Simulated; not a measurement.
# Run report: Ta$_{3}$TiGe$_{8}$, band-structure calculation

The run: band-structure calculation of Ta$_{3}$TiGe$_{8}$ (C222, 12 atoms in the cell). Method and program: DFT PBE, scalar-relativistic, plane waves, PAW, no spin polarisation.

The structure was made by a generator, so it may or may not be a known phase.

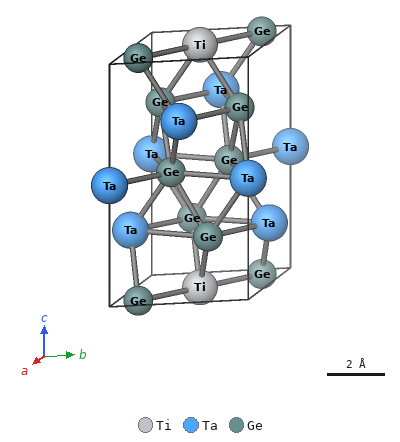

The input geometry (ball-and-stick view of the cell of the calculation, seen slightly off an axis). An atom can appear more than once, as a periodic image.

### Key numbers

| quantity | value |
| --- | --- |
| outcome | converged |
| space group (tolerance 0.01 Å) | C222 (21) |
| electrons treated | 163 |
| free energy | −66659.2260 eV |
| Fermi energy | 15.537 eV |
| gap on the k-point mesh | none (metallic) |
| pressure | −0.01 GPa |
| largest force (length of the vector) | 0.001 eV/Å |
| hardware | 4 threads of Intel Xeon @ 2.50GHz (Skylake/Cascade Lake), 176 GiB of memory available, shared host |
| wall time | 2.5 min (CPU time 9.7 min) |
| peak memory | 2.1 GiB |

Spin–orbit coupling is left out, which matters for Ta.

### Input
```yaml
crystal:
  lattice:
    - [2.5292499, -4.3853718, 0.0]
    - [2.5292499, 4.3853718, 0.0]
    - [0.0, 0.0, 8.8814086]
  atoms:
    - { symbol: Ti, position: [0.5, 0.5, 0.0] }
    - { symbol: Ta, position: [0.0, 0.5, 0.749408] }
    - { symbol: Ta, position: [0.5, 0.0, 0.250592] }
    - { symbol: Ta, position: [0.0, 0.0, 0.5] }
    - { symbol: Ge, position: [0.833908, 0.659285, 0.247878] }
    - { symbol: Ge, position: [0.340715, 0.166092, 0.752122] }
    - { symbol: Ge, position: [0.166092, 0.340715, 0.247878] }
    - { symbol: Ge, position: [0.659285, 0.833908, 0.752122] }
    - { symbol: Ge, position: [0.6608, 0.3392, 0.5] }
    - { symbol: Ge, position: [0.159019, 0.840981, 0.0] }
    - { symbol: Ge, position: [0.3392, 0.6608, 0.5] }
    - { symbol: Ge, position: [0.840981, 0.159019, 0.0] }
basis:
  ecutwfc: 420
kpoints:
  mp_grid: { grid: [8, 8, 4] }
  band_path:
    path:
      - [[0.0, 0.0, 0.0], [-0.5, 0.5, 0.0], [-0.33315927, 0.66684073, 0.0]]
      - [[0.33315927, 0.33315927, 0.0], [0.0, 0.0, 0.0], [0.0, 0.0, 0.5], [0.33315927, 0.33315927, 0.5]]
      - [[-0.33315927, 0.66684073, 0.5], [-0.5, 0.5, 0.5], [-0.5, 0.5, 0.0]]
      - [[0.0, 0.0, 0.0], [0.0, 0.5, 0.0], [0.0, 0.5, 0.5], [0.0, 0.0, 0.5], [-0.5, 0.5, 0.5]]
    npoints: 10
hamiltonian:
  xc: pbe
scf:
  occupations: { method: gaussian, width: 0.1 }
  n_extra_bands: 30
output:
  forces: true
  stress: true
  eigenvalues: true
  populations: true
  dos: { projected: true, de: 0.02, nscf_kmesh: { grid: [10, 10, 5] } }
  bader: false
  write_density: true
  write_potential: true
  elf: true
  volumetric_format: npy
```

Launched with:
```bash
dft run input.yaml --threads 4 --pin off --max-ram 8192MiB --backend cpu --events-out ev --progress --plain --runs-dir out
```

### Log
```
scf.n_extra_bands = 30 over 82 filled bands (N_el = 163.0): the run solves 112 bands
Engine: dft, x86_64-unknown-linux-gnu
Pseudopotentials: kind: paw
Pseudopotential: Ti, paw, valence charge 12, recommended cutoff 420 eV (normal), Ti.paw
Pseudopotential: Ta, paw, valence charge 13, recommended cutoff 420 eV (normal), Ta.paw
Pseudopotential: Ge, paw, valence charge 14, recommended cutoff 420 eV (normal), Ge.paw
Functional definition: PBE
  parameter kappa = 0.804
  parameter beta = 0.06672455060314922
  exchange = pbe_x(kappa = kappa, mu = beta*pi^2/3)
  correlation = pbe_c(beta = beta)
Crystal: 12 atoms, lattice volume = 197.020 Å³
Basis set: ecut = 420 eV, 3851 PW (Γ), exchange–correlation on 72×72×120 points (8 copies of the dense FFT grid, shifted against one another)
Bands: 112, of which v1, the nominal top of the filled ones, is band 82 counted from 1 (81 counted from 0)
Symmetry: 4 space group operations
Space group: C222 (ITA 21), of the structure as read, at distance tolerance 5.8e-5 Å
k-points: 63 of 256 (time reversal used)
Non-local potential: Ti, projectors of the file, l = 0: 3, l = 1: 2, l = 2: 3, l = 3: 1
Non-local potential: Ta, projectors of the file, l = 0: 3, l = 1: 2, l = 2: 2, l = 3: 1
Non-local potential: Ge, projectors of the file, l = 0: 2, l = 1: 2, l = 2: 3, l = 3: 1
PAW form: soft (Blöchl's): semilocal exchange-correlation on the pseudo side does not see the compensation charge
PAW one-centre angular grid: Ti, 590 points (default); XC on 64 Gauss nodes
PAW one-centre angular grid: Ta, 590 points (default); XC on 64 Gauss nodes
PAW one-centre angular grid: Ge, 590 points (default); XC on 64 Gauss nodes
Initial density: superposition of atomic densities (neutral atoms: chi_scale 0, normalization atom), corrected by the library's trained network
Initial wavefunctions: pseudopotential atomic-orbital guess
Functional: x = pbe(κ = 0.804, μ = 0.2195149727645171), c = pbe(β = 0.06672455060314922)
SCF iter   1: F=—  HF=-66659.227854 eV  |F-HF|=—  |Δ(HF+E_count)|=         —  Δρ=4.92e-3  dr2=1.00e-1  ethr=1.77e-3  ⟨swp⟩=5.0  Hψ=27945  notcnv=0  defer=462
preconditioner: auto → Kerker (q_TF=auto, 2.643 Å⁻¹)  [metal: Δε(μ)=0.004 eV  Ē_g=20.997 eV  σ=0.100 eV  W_gap=0.02  n_scr=66 (ndim 8)  ℏωp=30.3 eV  f_vac=0.000  D(μ)=5.53/eV (n_scr^D=36)]
SCF iter   2: F=—  HF=-66659.226844 eV  |F-HF|=—  |Δ(HF+E_count)|=   1.01e-3  Δρ=2.81e-3  dr2=3.66e-2  ethr=6.14e-5  ⟨swp⟩=1.0  Hψ=8127  notcnv=0  defer=494
SCF iter   3: F=—  HF=-66659.226070 eV  |F-HF|=—  |Δ(HF+E_count)|=   7.74e-4  Δρ=2.68e-4  dr2=5.28e-4  ethr=2.24e-5  ⟨swp⟩=2.0  Hψ=6004  notcnv=0  defer=494
SCF iter   4: F=—  HF=-66659.226024 eV  |F-HF|=—  |Δ(HF+E_count)|=   4.64e-5  Δρ=9.63e-5  dr2=4.21e-5  ethr=3.24e-7  ⟨swp⟩=2.4  Hψ=7811  notcnv=0  defer=494
SCF iter   5: F=—  HF=-66659.226035 eV  |F-HF|=—  |Δ(HF+E_count)|=   1.19e-5  Δρ=4.96e-5  dr2=1.17e-5  ethr=2.58e-8  ⟨swp⟩=2.0  Hψ=9925  notcnv=0  defer=494
SCF iter   6: F=—  HF=-66659.226031 eV  |F-HF|=—  |Δ(HF+E_count)|=   4.43e-6  Δρ=1.69e-5  dr2=1.41e-6  ethr=7.20e-9  ⟨swp⟩=2.0  Hψ=9789  notcnv=0  defer=494
SCF iter   7: F=-66659.226031 eV  HF=-66659.226031 eV  |F-HF|=7.23e-8  |Δ(HF+E_count)|=   2.94e-8  Δρ=3.90e-6  dr2=9.48e-8  ethr=6.13e-11  ⟨swp⟩=11.6  Hψ=47653  notcnv=0
SCF 1 converged in 7 iterations: F = -66659.226031 eV  dr2 = 9.48e-8
  greatest PAW one-centre occupation: 0.999 electrons in one spin orbital (limit 2), on the Ta atom at site 2 (counted from 0), in its partial waves of l = 0
```

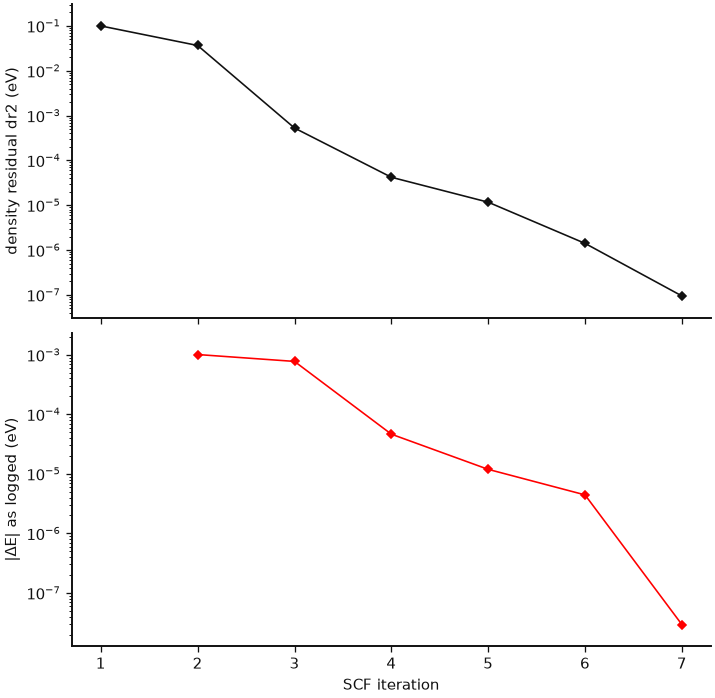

Convergence of the self-consistent field: density residual dr2 and size of the energy change against the SCF iteration. The residual falls at every step.

```
NSCF: frozen V_eff on 114 k-points
NSCF: frozen V_eff on 93 k-points
SCF converged after 7 iterations
Free energy (F): -66659.226031 eV
Harris-Foulkes:  -66659.226031 eV  (|F-HF|=7.23e-8)
Internal energy: -66659.198427 eV  (E = F + TS)
E sigma→0 (E₀):  -66659.212229 eV
Entropy (-TS):   -0.027604 eV (-2.300 meV/atom)
Fermi energy:    15.536739 eV
--- Per-component energies (eV) ---
  E_band       = -1046.407137
  E_kinetic    = 2271.190395
  E_local      = -18546.290563  (includes V_loc(G=0)·N_el)
  E_nonlocal   = 3398.446870
  E_hartree    = 8051.475736
  E_xc         = -1365.202194
  E_vxc        = -1261.935364  (∫ρ·V_xc dr)
  E_paw        = -42395.315025  (= ΣΔE_a)
  E_vpaw       = -3010.766939  (= ΣTr[D̂ρ^β])
  E_aug_tail   = 0.003067  (compensation charges beyond the density's cutoff)
  E_ewald      = -18073.506714
  E_smearing   = -0.027604  (= −TS)
  E_closure    = 0.000000  (closes the sum)
  Σ components = -66659.226031   (vs F -66659.226031, Δ=0.00e0)
--- Forces (eV/Å), atoms counted from 1 ---
  atom   1  Ti     0.00000000     0.00000000     0.00000000
  atom   2  Ta     0.00000000     0.00000000    -0.00108948
  atom   3  Ta     0.00000000     0.00000000     0.00108948
  atom   4  Ta     0.00000000     0.00000000     0.00000000
  atom   5  Ge     0.00076846    -0.00012850     0.00106596
  atom   6  Ge    -0.00076846    -0.00012850    -0.00106596
  atom   7  Ge    -0.00076846     0.00012850     0.00106596
  atom   8  Ge     0.00076846     0.00012850    -0.00106596
  atom   9  Ge     0.00000000     0.00013879     0.00000000
  atom  10  Ge     0.00000000     0.00114860     0.00000000
  atom  11  Ge     0.00000000    -0.00013879     0.00000000
  atom  12  Ge     0.00000000    -0.00114860     0.00000000
  max |Σ_I F_I| component: 6.94e-18 eV/Å
--- Stress (GPa, compression-positive) ---
       -0.011781       0.000000       0.000000
        0.000000      -0.004346       0.000000
        0.000000       0.000000      -0.021319
  P = ⅓ Tr σ = -0.0125 GPa (-0.125 kbar)
--- Band table (eV; the first three rows and the last of 63) ---
  k-point 0: bands = ["-52.7695", "-52.7088", "-52.7086", "-41.5144", "-19.3473", "-19.3414", "-19.2978", "-19.2646", "-19.2389", "-19.2335", "-19.2310", "-19.2147", "-19.2073", "-17.8515", "-17.8260", "-17.7579", "-9.3266", "-9.3060", "-9.3012", "-9.3003", "-9.2608", "-9.2543", "-9.2509", "-9.2477", "-9.2157", "-9.2156", "-9.2145", "-9.2060", "-9.1977", "-9.1891", "-9.1883", "-9.1852", "-9.1830", "-9.1748", "-9.1726", "-9.1699", "-9.1678", "-9.1652", "-9.1536", "-9.1516", "-9.1516", "-9.1469", "-9.1387", "-9.1316", "-9.1252", "-9.1235", "-9.1230", "-9.1203", "-9.1195", "-9.1183", "-9.1124", "-9.1084", "-9.1037", "-9.0931", "-9.0922", "-9.0566", "2.1328", "3.9986", "4.1091", "7.4002", "7.7565", "8.6710", "8.6876", "9.8185", "9.8775", "9.9543", "10.0408", "10.1100", "11.2497", "11.6493", "11.9044", "12.5558", "12.5884", "12.9902", "13.0667", "13.1128", "13.2841", "13.3864", "13.6469", "13.8464", "14.0226", "15.7514", "15.7530", "17.0446", "17.4439", "17.6370", "17.9959", "17.9991", "18.0383", "18.1034", "18.1218", "18.3282", "18.3666", "18.6201", "18.8375", "19.1160", "19.1263", "19.1595", "19.3488", "19.4171", "19.5429", "19.6805", "19.8435", "20.1768", "20.2006", "20.9118", "21.2974", "21.4560", "21.9106", "22.6717", "23.1725", "24.7480"]
  k-point 1: bands = ["-52.7695", "-52.7088", "-52.7085", "-41.5144", "-19.3471", "-19.3416", "-19.2980", "-19.2635", "-19.2385", "-19.2343", "-19.2313", "-19.2153", "-19.2066", "-17.8515", "-17.8261", "-17.7579", "-9.3299", "-9.3199", "-9.2984", "-9.2802", "-9.2754", "-9.2463", "-9.2398", "-9.2371", "-9.2251", "-9.2131", "-9.2104", "-9.2073", "-9.2021", "-9.1924", "-9.1903", "-9.1842", "-9.1829", "-9.1802", "-9.1734", "-9.1717", "-9.1696", "-9.1637", "-9.1563", "-9.1539", "-9.1533", "-9.1499", "-9.1395", "-9.1352", "-9.1318", "-9.1252", "-9.1243", "-9.1222", "-9.1169", "-9.1092", "-9.1083", "-9.1040", "-9.0971", "-9.0921", "-9.0912", "-9.0598", "2.2586", "3.2590", "4.9892", "6.9416", "7.8192", "8.3096", "9.0813", "9.6315", "9.7268", "10.0535", "10.1029", "10.8031", "11.0712", "11.2805", "12.1316", "12.6497", "12.9385", "13.0131", "13.0207", "13.0641", "13.3359", "13.3818", "13.7102", "13.8374", "13.9538", "14.2450", "16.4127", "16.8647", "17.5469", "17.7401", "17.7732", "17.8057", "18.0990", "18.1869", "18.2373", "18.4567", "18.6531", "18.7732", "18.7824", "19.0567", "19.1531", "19.2304", "19.4661", "19.5171", "19.6251", "19.7229", "19.8673", "19.9076", "19.9559", "20.5632", "21.8915", "22.0703", "22.2542", "22.7722", "23.6153", "23.9371"]
  k-point 2: bands = ["-52.7695", "-52.7088", "-52.7085", "-41.5144", "-19.3470", "-19.3419", "-19.2983", "-19.2623", "-19.2382", "-19.2353", "-19.2316", "-19.2159", "-19.2060", "-17.8515", "-17.8261", "-17.7579", "-9.3328", "-9.3255", "-9.2949", "-9.2845", "-9.2576", "-9.2547", "-9.2314", "-9.2223", "-9.2203", "-9.2149", "-9.2144", "-9.2120", "-9.2022", "-9.1964", "-9.1921", "-9.1917", "-9.1822", "-9.1795", "-9.1771", "-9.1767", "-9.1681", "-9.1633", "-9.1593", "-9.1566", "-9.1561", "-9.1514", "-9.1397", "-9.1357", "-9.1338", "-9.1255", "-9.1247", "-9.1223", "-9.1154", "-9.1079", "-9.1039", "-9.1035", "-9.0938", "-9.0894", "-9.0855", "-9.0646", "2.5560", "2.7345", "5.9113", "6.0847", "7.9647", "8.0577", "9.3954", "9.5226", "9.7295", "9.9944", "10.3096", "10.3787", "11.4831", "11.4867", "12.5121", "12.5891", "12.9863", "13.0127", "13.0398", "13.0662", "13.2675", "13.3283", "13.4571", "13.7688", "13.8385", "13.8460", "16.5053", "16.5796", "17.6376", "17.7294", "17.7628", "17.8025", "18.1303", "18.2274", "18.2282", "18.3045", "18.5119", "18.6706", "19.0586", "19.1647", "19.1923", "19.4056", "19.4386", "19.4863", "19.5049", "19.6101", "19.7378", "20.0435", "21.2893", "21.3349", "21.7471", "21.7650", "21.7738", "22.1104", "23.8324", "23.9895"]
  k-point 62: bands = ["-52.7692", "-52.7088", "-52.7088", "-41.5144", "-19.3608", "-19.3550", "-19.2989", "-19.2635", "-19.2324", "-19.2293", "-19.2237", "-19.2169", "-19.2040", "-17.8527", "-17.8249", "-17.7580", "-9.3236", "-9.3152", "-9.3121", "-9.3090", "-9.2512", "-9.2479", "-9.2452", "-9.2441", "-9.2294", "-9.2253", "-9.2225", "-9.2219", "-9.2097", "-9.2088", "-9.2082", "-9.1947", "-9.1808", "-9.1784", "-9.1724", "-9.1719", "-9.1648", "-9.1552", "-9.1548", "-9.1496", "-9.1436", "-9.1415", "-9.1380", "-9.1275", "-9.1239", "-9.1229", "-9.1179", "-9.1174", "-9.1144", "-9.1025", "-9.0995", "-9.0972", "-9.0905", "-9.0905", "-9.0782", "-9.0733", "4.3624", "4.4545", "4.5014", "4.5444", "7.1796", "7.2515", "7.3337", "7.3394", "10.5920", "10.6956", "10.7238", "11.1341", "11.7105", "11.8157", "11.8464", "12.0404", "13.4500", "13.5024", "13.5058", "13.5687", "13.6214", "13.8640", "14.1386", "14.1481", "15.9125", "15.9761", "15.9784", "16.0460", "17.1487", "17.2193", "17.2613", "17.2685", "17.3950", "17.5950", "17.6668", "17.6942", "18.2085", "18.4641", "18.6302", "18.8299", "19.6295", "19.8875", "19.9592", "20.0912", "20.9822", "21.0733", "21.1543", "21.1701", "21.8692", "22.0803", "22.7693", "22.7909", "22.8595", "22.8895", "23.0191", "23.0660"]
--- Löwdin populations: 12 sites ---
  site symbol       q [e]
     0     Ti     11.4749
     1     Ta     12.7051
     2     Ta     12.7051
     3     Ta     12.6783
     4     Ge     14.1230
     5     Ge     14.1230
     6     Ge     14.1230
     7     Ge     14.1230
     8     Ge     14.0898
     9     Ge     14.1353
    10     Ge     14.0898
    11     Ge     14.1353
  spilling = 0.003033 (of n_electrons = 163.000000)
```

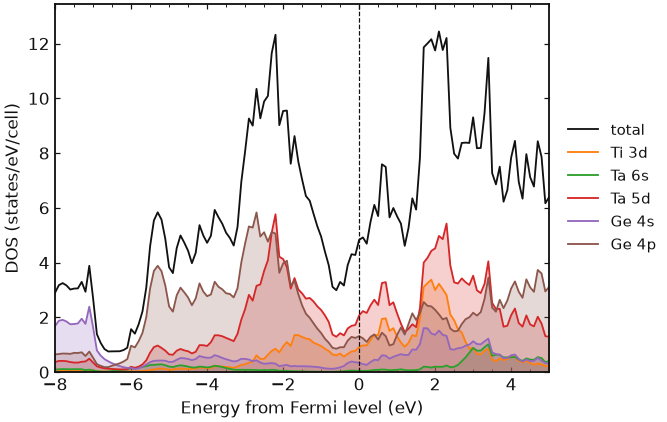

Density of states (projected on Löwdin-orthogonalised atomic shells), with energies from the Fermi level. There are states at the Fermi level: a metal at this level of theory.

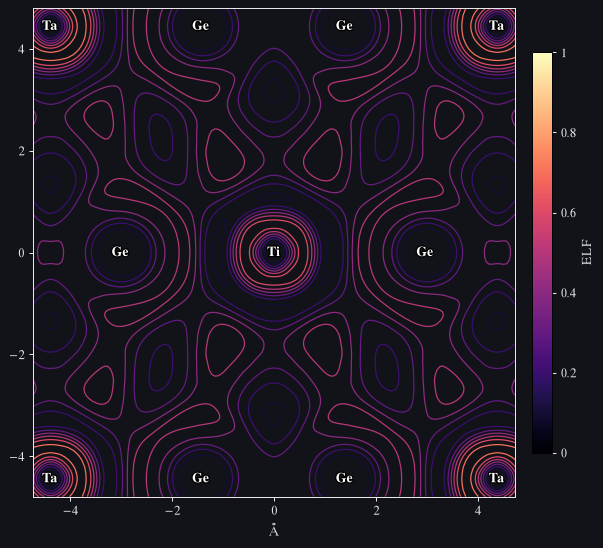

Electron localisation function on the (100) plane of the conventional cell. Ta–Ge (2.98 Å): the ELF is about 0.40 at the midpoint; no localised pair between them. Ti–Ge (2.99 Å): the ELF is about 0.35 at the midpoint (no localised pair between them). The strong features right at Ti and Ta lie inside the PAW spheres (semicore, d or f shells) and say nothing about bonding. Core electrons are frozen (PAW), so the fields are smoothed inside the atomic spheres.
